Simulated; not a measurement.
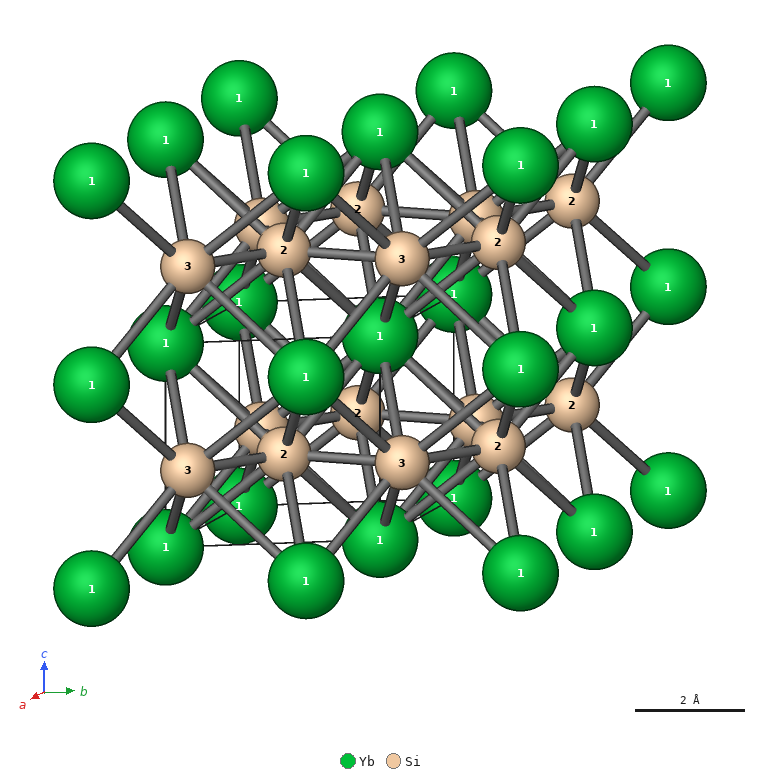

The starting structure (ball-and-stick view of the cell of the calculation, repeated 2 × 2 × 2, seen slightly off an axis; atoms are numbered from 1 in the order of the input).

## Geometry relaxation, with input and output: YbSi₂

System: YbSi₂ (P6/mmm, 3 atoms in the cell).
Method: DFT PBEsol, scalar-relativistic, plane waves, PAW, no spin polarisation.

The structure was built on a prototype by a generator; it need not be a known phase. Figures and captions count atoms from 1; the log counts them from 0 in places.

**Input file**
```yaml
crystal:
  lattice:
    - [4.0085548152, 1.0e-10, 0.0]
    - [-2.0042774077, 3.4715103024, 0.0]
    - [0.0, 0.0, 3.8284839344]
  atoms:
    - { symbol: Yb, position: [0.0, 0.0, 0.0] }
    - { symbol: Si, position: [0.3333333333, 0.6666666667, 0.5] }
    - { symbol: Si, position: [0.6666666667, 0.3333333333, 0.5] }
basis:
  ecutwfc: 420
kpoints:
  mp_grid: { grid: [12, 12, 12] }
hamiltonian:
  xc: pbesol
scf:
  occupations: { method: gaussian, width: 0.1 }
output:
  forces: true
  stress: true
  eigenvalues: true
relax:
  adjacent_minimum: "off"
  f_tol: 0.005
  max_steps: 80
  cell: { stress_tol: 0.05 }
```

Command:
```bash
dft run input.yaml --threads 4 --pin off --max-ram 10240MiB --backend cpu --events-out ev --progress --plain --runs-dir out
```

**The program's output**
```
Engine: dft, aarch64-unknown-linux-gnu
Pseudopotentials: kind: paw
Pseudopotential: Yb, paw, valence charge 24, recommended cutoff 420 eV (normal), Yb.paw
Pseudopotential: Si, paw, valence charge 4, recommended cutoff 420 eV (normal), Si.paw
Functional definition: PBEsol
  exchange = pbesol_x
  correlation = pbesol_c
Crystal: 3 atoms, lattice volume = 53.276 Å³
Basis set: ecut = 420 eV, 1057 PW (Γ), exchange–correlation on 54×54×54 points (8 copies of the dense FFT grid, shifted against one another)
Bands: 20, of which v1, the nominal top of the filled ones, is band 16 counted from 1 (15 counted from 0)
Symmetry: 24 space group operations
Space group: P6/mmm (ITA 191), of the structure as read, at distance tolerance 3.8e-5 Å
k-points: 133 of 1728
Non-local potential: Yb, projectors of the file, l = 0: 3, l = 1: 2, l = 2: 2, l = 3: 3
Non-local potential: Si, projectors of the file, l = 0: 2, l = 1: 2, l = 2: 2
PAW form: soft (Blöchl's): semilocal exchange-correlation on the pseudo side does not see the compensation charge
PAW frozen core: Yb, regenerated for the run's functional, and the local potential with it (the file was generated under x = pbe(κ = 0.804, μ = 0.2195149727645171), c = pbe(β = 0.06672455060314922))
PAW frozen core: Si, regenerated for the run's functional, and the local potential with it (the file was generated under x = pbe(κ = 0.804, μ = 0.2195149727645171), c = pbe(β = 0.06672455060314922))
PAW one-centre angular grid: Yb, 590 points (default); XC on 64 Gauss nodes
PAW one-centre angular grid: Si, 110 points (default); XC on 64 Gauss nodes
Initial density: superposition of atomic densities (neutral atoms: chi_scale 0, normalization atom), corrected by the library's trained network
Initial wavefunctions: pseudopotential atomic-orbital guess
Functional: x = pbesol(κ = 0.804, μ = 0.12345679012345678), c = pbesol(β = 0.046)
SCF iter   1: F=—  HF=-14921.207774 eV  |F-HF|=—  |Δ(HF+E_count)|=         —  Δρ=5.60e-3  dr2=3.57e-2  ethr=1.77e-3  ⟨swp⟩=6.3  Hψ=14461  notcnv=0
preconditioner: auto → Kerker (q_TF=auto, 2.506 Å⁻¹)  [metal: Δε(μ)=0.005 eV  Ē_g=9.468 eV  σ=0.100 eV  W_gap=0.03  n_scr=20 (ndim 8)  ℏωp=27.9 eV  f_vac=0.000  D(μ)=1.14/eV (n_scr^D=8)]
SCF iter   2: F=—  HF=-14921.203817 eV  |F-HF|=—  |Δ(HF+E_count)|=   3.96e-3  Δρ=2.54e-3  dr2=9.37e-3  ethr=1.12e-4  ⟨swp⟩=1.9  Hψ=4656  notcnv=0
SCF iter   3: F=—  HF=-14921.201424 eV  |F-HF|=—  |Δ(HF+E_count)|=   2.39e-3  Δρ=1.22e-3  dr2=1.44e-3  ethr=2.93e-5  ⟨swp⟩=2.2  Hψ=4400  notcnv=0
SCF iter   4: F=—  HF=-14921.201228 eV  |F-HF|=—  |Δ(HF+E_count)|=   1.96e-4  Δρ=2.55e-4  dr2=8.09e-5  ethr=4.49e-6  ⟨swp⟩=1.3  Hψ=2789  notcnv=0
SCF iter   5: F=—  HF=-14921.201229 eV  |F-HF|=—  |Δ(HF+E_count)|=   9.55e-7  Δρ=2.33e-4  dr2=4.17e-5  ethr=2.53e-7  ⟨swp⟩=2.0  Hψ=4411  notcnv=0
SCF iter   6: F=—  HF=-14921.201226 eV  |F-HF|=—  |Δ(HF+E_count)|=   2.69e-6  Δρ=6.27e-5  dr2=3.02e-6  ethr=1.30e-7  ⟨swp⟩=1.0  Hψ=2662  notcnv=0
SCF iter   7: F=—  HF=-14921.201226 eV  |F-HF|=—  |Δ(HF+E_count)|=   2.06e-7  Δρ=1.07e-5  dr2=1.18e-7  ethr=9.45e-9  ⟨swp⟩=2.2  Hψ=4386  notcnv=0
SCF iter   8: F=-14921.201226 eV  HF=-14921.201226 eV  |F-HF|=3.47e-9  |Δ(HF+E_count)|=   2.36e-8  Δρ=2.20e-6  dr2=5.26e-9  ethr=3.13e-10  ⟨swp⟩=6.3  Hψ=13941  notcnv=0
SCF 1 converged in 8 iterations: F = -14921.201226 eV  dr2 = 5.26e-9
  greatest PAW one-centre occupation: 0.997 electrons in one spin orbital (limit 2), on the Yb atom at site 0 (counted from 0), in its partial waves of l = 0
relax step   1: F+E_penalty+E_count = -14921.20122612 eV  Δ(F+E_penalty+E_count) = +0.000e0 eV  max|allowed force component| = 1.357e-16 eV/Å  Δτ_max = 0.0000 Å  P = -0.538 GPa  Ω = 53.276 Å³  (8 SCF iters, dr2 threshold 1.00e-7 eV, accepted)
Crystal: 3 atoms, lattice volume = 52.841 Å³
Basis set: ecut = 420 eV, 1021 PW (Γ), exchange–correlation on 54×54×54 points (8 copies of the dense FFT grid, shifted against one another)
Initial density: handed on by an earlier stage of this run
Initial wavefunctions: those handed on with the density
iter 1 solved again at ethr=2.88e-5 eV; its pass at ethr=3.10e-3 eV (dr2=9.23e-3 eV) is discarded
SCF iter   1: F=—  HF=-14921.202570 eV  |F-HF|=—  |Δ(HF+E_count)|=         —  Δρ=3.94e-3  dr2=7.14e-3  ethr=2.88e-5  ⟨swp⟩=2.0  Hψ=14627  notcnv=0
preconditioner: auto → Kerker (q_TF=auto, 2.510 Å⁻¹)  [metal: Δε(μ)=0.007 eV  Ē_g=9.442 eV  σ=0.100 eV  W_gap=0.04  n_scr=20 (ndim 8)  ℏωp=28.0 eV  f_vac=0.000  D(μ)=1.19/eV (n_scr^D=8)]
SCF iter   2: F=—  HF=-14921.202019 eV  |F-HF|=—  |Δ(HF+E_count)|=   5.51e-4  Δρ=1.51e-3  dr2=1.09e-3  ethr=2.23e-5  ⟨swp⟩=1.1  Hψ=2678  notcnv=0
SCF iter   3: F=—  HF=-14921.201888 eV  |F-HF|=—  |Δ(HF+E_count)|=   1.31e-4  Δρ=6.61e-4  dr2=2.26e-4  ethr=3.42e-6  ⟨swp⟩=2.2  Hψ=3552  notcnv=0
SCF iter   4: F=—  HF=-14921.201882 eV  |F-HF|=—  |Δ(HF+E_count)|=   6.00e-6  Δρ=7.73e-5  dr2=3.03e-6  ethr=7.06e-7  ⟨swp⟩=1.7  Hψ=3577  notcnv=0
SCF iter   5: F=—  HF=-14921.201884 eV  |F-HF|=—  |Δ(HF+E_count)|=   1.99e-6  Δρ=2.21e-5  dr2=1.74e-7  ethr=9.46e-9  ⟨swp⟩=2.2  Hψ=4875  notcnv=0
SCF iter   6: F=—  HF=-14921.201884 eV  |F-HF|=—  |Δ(HF+E_count)|=   2.45e-7  Δρ=8.50e-6  dr2=3.35e-8  ethr=5.45e-10  ⟨swp⟩=7.0  Hψ=15204  notcnv=0
SCF iter   7: F=-14921.201884 eV  HF=-14921.201884 eV  |F-HF|=3.80e-9  |Δ(HF+E_count)|=   2.32e-7  Δρ=7.16e-6  dr2=1.09e-8  ethr=1.05e-10  ⟨swp⟩=6.8  Hψ=14174  notcnv=0
SCF 2 converged in 7 iterations: F = -14921.201884 eV  dr2 = 1.09e-8
relax step   2: F+E_penalty+E_count = -14921.20188395 eV  Δ(F+E_penalty+E_count) = -6.578e-4 eV  max|allowed force component| = 1.049e-16 eV/Å  Δτ_max = 0.0000 Å  P = +0.037 GPa  Ω = 52.841 Å³  energy of the carried Pulay correction = +1.001e-4 eV  (7 SCF iters, dr2 threshold 3.00e-7 eV, accepted)
Crystal: 3 atoms, lattice volume = 52.908 Å³
iter 1 solved again at ethr=8.64e-7 eV; its pass at ethr=3.10e-3 eV (dr2=2.77e-4 eV) is discarded
SCF iter   1: F=—  HF=-14921.201943 eV  |F-HF|=—  |Δ(HF+E_count)|=         —  Δρ=6.91e-4  dr2=2.12e-4  ethr=8.64e-7  ⟨swp⟩=2.0  Hψ=15436  notcnv=0
preconditioner: auto → Kerker (q_TF=auto, 2.509 Å⁻¹)  [metal: Δε(μ)=0.009 eV  Ē_g=9.461 eV  σ=0.100 eV  W_gap=0.05  n_scr=20 (ndim 8)  ℏωp=28.0 eV  f_vac=0.000  D(μ)=1.17/eV (n_scr^D=8)]
SCF iter   2: F=—  HF=-14921.201924 eV  |F-HF|=—  |Δ(HF+E_count)|=   1.87e-5  Δρ=2.69e-4  dr2=3.30e-5  ethr=6.63e-7  ⟨swp⟩=1.0  Hψ=2660  notcnv=0
SCF iter   3: F=—  HF=-14921.201940 eV  |F-HF|=—  |Δ(HF+E_count)|=   1.63e-5  Δρ=4.13e-5  dr2=1.16e-6  ethr=1.03e-7  ⟨swp⟩=1.4  Hψ=3304  notcnv=0
SCF iter   4: F=—  HF=-14921.201940 eV  |F-HF|=—  |Δ(HF+E_count)|=   2.06e-7  Δρ=9.87e-6  dr2=5.21e-8  ethr=3.61e-9  ⟨swp⟩=2.0  Hψ=4591  notcnv=0
iter 5 did not close the SCF: its close was put off for the readings that it lacked (scf_convergence_deferred on its scf_iter line)
SCF iter   5: F=-14921.201940 eV  HF=-14921.201940 eV  |F-HF|=4.29e-8  |Δ(HF+E_count)|=   2.43e-8  Δρ=6.02e-6  dr2=2.04e-8  ethr=1.63e-10  ⟨swp⟩=2.0  Hψ=4807  notcnv=0
SCF iter   6: F=-14921.201940 eV  HF=-14921.201940 eV  |F-HF|=4.05e-9  |Δ(HF+E_count)|=   2.28e-9  Δρ=1.13e-6  dr2=1.26e-9  ethr=6.39e-11  ⟨swp⟩=3.3  Hψ=10199  notcnv=0
SCF 3 converged in 6 iterations: F = -14921.201940 eV  dr2 = 1.26e-9
relax step   3: F+E_penalty+E_count = -14921.20194001 eV  Δ(F+E_penalty+E_count) = -5.606e-5 eV  max|allowed force component| = 1.789e-16 eV/Å  Δτ_max = 0.0000 Å  P = -0.013 GPa  Ω = 52.908 Å³  energy of the carried Pulay correction = +8.412e-5 eV  (6 SCF iters, dr2 threshold 9.44e-8 eV, accepted)
Initial wavefunctions: pseudopotential atomic-orbital guess (no wavefunctions were taken with the density)
iter 1 solved again at ethr=2.51e-6 eV; its pass at ethr=3.10e-3 eV (dr2=8.04e-4 eV) is discarded
SCF iter   1: F=—  HF=-14921.201843 eV  |F-HF|=—  |Δ(HF+E_count)|=         —  Δρ=7.39e-6  dr2=1.45e-8  ethr=2.51e-6  ⟨swp⟩=3.1  Hψ=21118  notcnv=0
eigensolver tolerance schedule: the retry pair's looser diagonalisation over-reported the residual by 55411.44 of it (diagonalisation noise at an unbounded share of the residual, at the tolerance the schedule requests for it); recorded, not acted on — ethr = c·dr2/N_el stays at c = 1.0e-1
preconditioner: auto → Kerker (q_TF=auto, 2.509 Å⁻¹)  [metal: Δε(μ)=0.008 eV  Ē_g=9.458 eV  σ=0.100 eV  W_gap=0.04  n_scr=20 (ndim 8)  ℏωp=28.0 eV  f_vac=0.000  D(μ)=1.17/eV (n_scr^D=8)]
SCF iter   2: F=—  HF=-14921.201865 eV  |F-HF|=—  |Δ(HF+E_count)|=   2.27e-5  Δρ=3.42e-6  dr2=2.70e-9  ethr=4.53e-11  ⟨swp⟩=4.2  Hψ=8501  notcnv=0
SCF iter   3: F=—  HF=-14921.201865 eV  |F-HF|=—  |Δ(HF+E_count)|=  1.33e-10  Δρ=2.08e-6  dr2=2.27e-9  ethr=8.43e-12  ⟨swp⟩=2.2  Hψ=4608  notcnv=0
SCF iter   4: F=—  HF=-14921.201865 eV  |F-HF|=—  |Δ(HF+E_count)|=  2.64e-10  Δρ=6.63e-7  dr2=3.58e-10  ethr=7.11e-12  ⟨swp⟩=2.0  Hψ=3761  notcnv=0
SCF iter   5: F=—  HF=-14921.201865 eV  |F-HF|=—  |Δ(HF+E_count)|=  1.46e-11  Δρ=3.40e-7  dr2=5.09e-11  ethr=1.12e-12  ⟨swp⟩=2.8  Hψ=5020  notcnv=0
SCF iter   6: F=-14921.201865 eV  HF=-14921.201865 eV  |F-HF|=2.00e-11  |Δ(HF+E_count)|=  1.46e-11  Δρ=1.49e-7  dr2=1.17e-11  ethr=1.00e-12  ⟨swp⟩=6.7  Hψ=14312  notcnv=0
SCF 4 converged in 6 iterations: F = -14921.201865 eV  dr2 = 1.17e-11
relax step   4: F+E_penalty+E_count = -14921.20186526 eV  Δ(F+E_penalty+E_count) = +7.475e-5 eV  max|allowed force component| = 2.282e-16 eV/Å  Δτ_max = 0.0000 Å  P = -0.015 GPa  Ω = 52.908 Å³  stress off target by 2.35e-2 GPa  SCF on the basis re-selected at this cell (its energy is not comparable with the rows above)  (6 SCF iters)
```

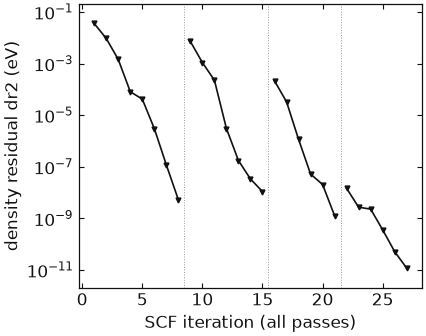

Convergence of the self-consistent field: density residual dr2 against the SCF iteration. The dotted lines part the SCF passes of the relaxation: geometry steps, rejected trials and re-solves on a re-selected basis. The passes take 8, 7, 6 and 6 iterations.

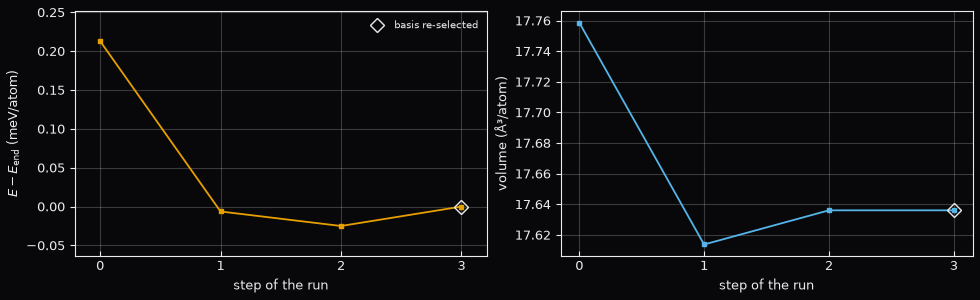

Progress of the relaxation, step by step (the first geometry is step 0 here and step 1 in the log). After 2 geometry steps the energy has fallen by 0.2 meV per atom. All forces vanish by symmetry, so only the cell relaxes. The pressure goes from −0.54 to −0.01 GPa. The atoms keep their places relative to the cell (all moves are under 0.005 Å). Cell: a = b 4.009 → 4.003 Å (−0.1 %), c 3.828 → 3.813 Å (−0.4 %). Volume −0.7 %. Among the contacts that change: Yb1–Si2 3.003 → 2.996 Å. The space group stays P6/mmm (No. 191). A last SCF at the same geometry on a re-selected plane-wave basis shifts the energy by +0.0 meV per atom. (Atoms are counted from 1 in the order of the input.)

```
basis re-selected at this cell: Δ(F+E_penalty+E_count) = +7.475e-5 eV, ΔP = -0.002 GPa vs the last step (what re-selecting the basis moved, of the pressure what is left beyond the Pulay correction that the steps carried, after the strain that the cell walked since its last selection, with what the two solves' SCF thresholds leave and, on support functions, any second-order correction that the steps lacked; it is no measure of the basis error at this ecutwfc). This SCF's stress stands 2.35e-2 GPa from its target on what of the cell is left free (relax.cell.stress_tol is 5.00e-2 GPa) and its largest allowed force component is 2.28e-16 eV/Å (relax.f_tol is 5.00e-3 eV/Å): within both
SCF converged after 6 iterations
Free energy (F): -14921.201865 eV
Harris-Foulkes:  -14921.201865 eV  (|F-HF|=2.00e-11)
Internal energy: -14921.196016 eV  (E = F + TS)
E sigma→0 (E₀):  -14921.198941 eV
Entropy (-TS):   -0.005849 eV (-1.950 meV/atom)
Fermi energy:    13.062229 eV
--- Per-component energies (eV) ---
  E_band       = 110.297888
  E_kinetic    = 450.008043
  E_local      = -6414.117175  (includes V_loc(G=0)·N_el)
  E_nonlocal   = 589.039515
  E_hartree    = 2833.463042
  E_xc         = -278.412028
  E_vxc        = -305.663019  (∫ρ·V_xc dr)
  E_paw        = -8225.535559  (= ΣΔE_a)
  E_vpaw       = 124.104440  (= ΣTr[D̂ρ^β])
  E_aug_tail   = 0.000013  (compensation charges beyond the density's cutoff)
  E_ewald      = -3876.834183
  E_core_change = 1.192315  (= ΣΔE_core)
  E_smearing   = -0.005849  (= −TS)
  E_closure    = -0.000000  (closes the sum)
  Σ components = -14921.201865   (vs F -14921.201865, Δ=0.00e0)
--- Forces (eV/Å), atoms counted from 1 ---
  atom   1  Yb     0.00000000     0.00000000     0.00000000
  atom   2  Si     0.00000000     0.00000000     0.00000000
  atom   3  Si    -0.00000000    -0.00000000     0.00000000
  max |Σ_I F_I| component: 3.70e-17 eV/Å
--- Stress (GPa, compression-positive) ---
       -0.023468      -0.000000       0.000000
       -0.000000      -0.023468       0.000000
        0.000000       0.000000       0.002223
  P = ⅓ Tr σ = -0.0149 GPa (-0.149 kbar)
--- Band table (eV; the first three rows and the last of 133) ---
  k-point 0: bands = ["-38.3067", "-10.6321", "-10.5478", "-10.5478", "0.6094", "9.6998", "9.6998", "11.0582", "11.6550", "12.2016", "12.2016", "12.2070", "12.3228", "12.3228", "12.4907", "12.7066", "13.0734", "14.5673", "14.5673", "17.2350"]
  k-point 1: bands = ["-38.3064", "-10.6470", "-10.5464", "-10.5464", "0.6786", "9.7397", "9.7397", "10.4339", "11.6945", "12.2026", "12.2026", "12.3203", "12.3304", "12.3304", "12.4908", "13.0838", "13.1733", "14.2960", "14.2960", "17.6350"]
  k-point 2: bands = ["-38.3056", "-10.6875", "-10.5427", "-10.5427", "0.8766", "9.4154", "9.8537", "9.8537", "11.8055", "12.2061", "12.2061", "12.3457", "12.3551", "12.3551", "12.4909", "13.1182", "13.7597", "13.7597", "14.0898", "17.1336"]
  k-point 132: bands = ["-38.2979", "-10.7845", "-10.6315", "-10.6315", "4.1285", "4.1285", "8.1319", "10.2341", "10.2341", "12.3258", "12.3258", "12.3585", "12.3730", "12.4025", "12.4025", "12.4634", "14.2895", "16.5078", "16.5078", "17.6844"]
--- Relaxed structure (3 steps of the walk, 3 accepted, 1 SCFs on fresh bases) ---
  F+E_penalty+E_count = -14921.20186526 eV   max|allowed force component| = 2.282e-16 eV/Å   (the final SCF, on the basis selected at the relaxed cell)
  cell:  # Å, volume = 52.9081 Å³
    - [4.002938329154135, 1.07584097395877e-10, 0.0]
    - [-2.001469164670238, 3.4666462827761233, 0.0]
    - [0.0, 0.0, 3.8127127834997845]
  atoms:
    - { symbol: Yb, position: [1.3292634819260875e-35, 6.395398682548758e-35, 0.0] }
    - { symbol: Si, position: [0.3333333333333333, 0.6666666666666666, 0.5] }
    - { symbol: Si, position: [0.6666666666666666, 0.3333333333333333, 0.5] }
```

**Trajectory as extended XYZ (Å, eV, eV/Å), 4 frames, from step=1 to step=4**
```
3
Lattice="4.0086 0.0000 0.0000 -2.0043 3.4715 0.0000 0.0000 0.0000 3.8285" Properties=species:S:1:pos:R:3:forces:R:3 step=1 energy=-14921.20123 pressure_GPa=-0.54
Yb    0.0000    0.0000    0.0000    0.0000   0.0000   0.0000
Si    0.0000    2.3143    1.9142    0.0000   0.0000   0.0000
Si    2.0043    1.1572    1.9142    0.0000   0.0000   0.0000
3
Lattice="4.0043 0.0000 0.0000 -2.0022 3.4679 0.0000 0.0000 0.0000 3.8052" Properties=species:S:1:pos:R:3:forces:R:3 step=2 energy=-14921.20188 pressure_GPa=0.04
Yb    0.0000    0.0000    0.0000    0.0000   0.0000   0.0000
Si    0.0000    2.3119    1.9026    0.0000   0.0000   0.0000
Si    2.0022    1.1560    1.9026    0.0000   0.0000   0.0000
3
Lattice="4.0029 0.0000 0.0000 -2.0015 3.4666 0.0000 0.0000 0.0000 3.8127" Properties=species:S:1:pos:R:3:forces:R:3 step=3 energy=-14921.20194 pressure_GPa=-0.01
Yb    0.0000    0.0000    0.0000    0.0000   0.0000   0.0000
Si    0.0000    2.3111    1.9064    0.0000   0.0000   0.0000
Si    2.0015    1.1555    1.9064    0.0000   0.0000   0.0000
3
Lattice="4.0029 0.0000 0.0000 -2.0015 3.4666 0.0000 0.0000 0.0000 3.8127" Properties=species:S:1:pos:R:3:forces:R:3 step=4 energy=-14921.20187 pressure_GPa=-0.01
Yb    0.0000    0.0000    0.0000    0.0000   0.0000   0.0000
Si    0.0000    2.3111    1.9064    0.0000   0.0000   0.0000
Si    2.0015    1.1555    1.9064    0.0000   0.0000   0.0000
```

**Key numbers**

- outcome: converged
- space group (tolerance 0.01 Å): P6/mmm (191)
- electrons treated: 32
- free energy: −14921.2019 eV
- Fermi energy: 13.062 eV
- gap on the k-point mesh: none (metallic)
- pressure: −0.01 GPa
- final volume: 52.91 Å³
- largest force (length of the vector) at the end: under 0.001 eV/Å
- final cell: a = 4.003 Å, b = 4.003 Å, c = 3.813 Å, α = 90.00°, β = 90.00°, γ = 120.00°
- hardware: 4 threads of Arm Neoverse V1, 24 GiB of memory available, shared host
- wall time: 10 s (CPU time 38 s)
- peak memory: 0.45 GiB
